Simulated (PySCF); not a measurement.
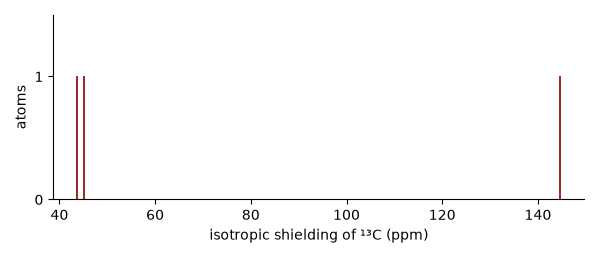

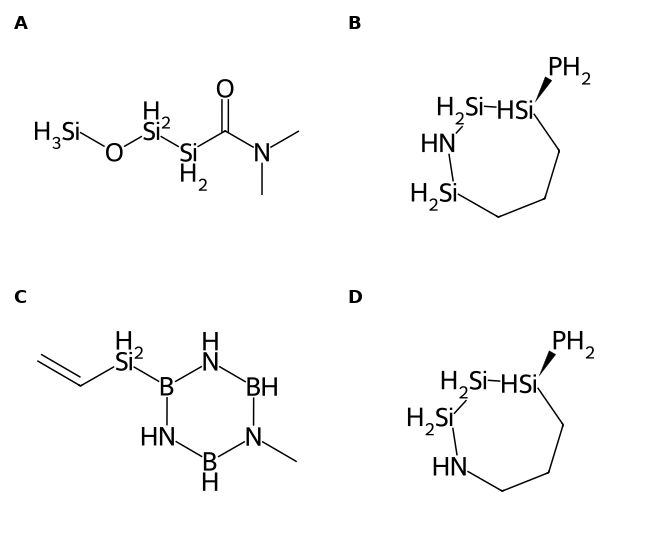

The sticks are computed shieldings of one of the molecules, for one fixed geometry (GFN2-xTB) with near-equal lines merged to their mean. Low shielding means a high chemical shift. Method: GIAO PBE0/pcSseg-1 NMR shielding, non-relativistic, gas phase (PySCF 2.14.0).

Which molecule gives this pattern?

C, `C=C[SiH2]B1NBN(C)BN1`. Its 3 C atoms give lines at 43.7, 45.1, 144.7 ppm.

The geometry is semi-empirical. Around B, P, Si such bond lengths and angles can be off by a tenth of an ångström or more and by several degrees, and values that hang on the shape move with them.

Cost: 4 timed runs behind this (PBE0/pcSseg-1 NMR shielding; inputs of 22 atoms) needed 99 s to 1.8 min of wall time each, on one thread of Arm Neoverse N1. The hosts were shared with other jobs.
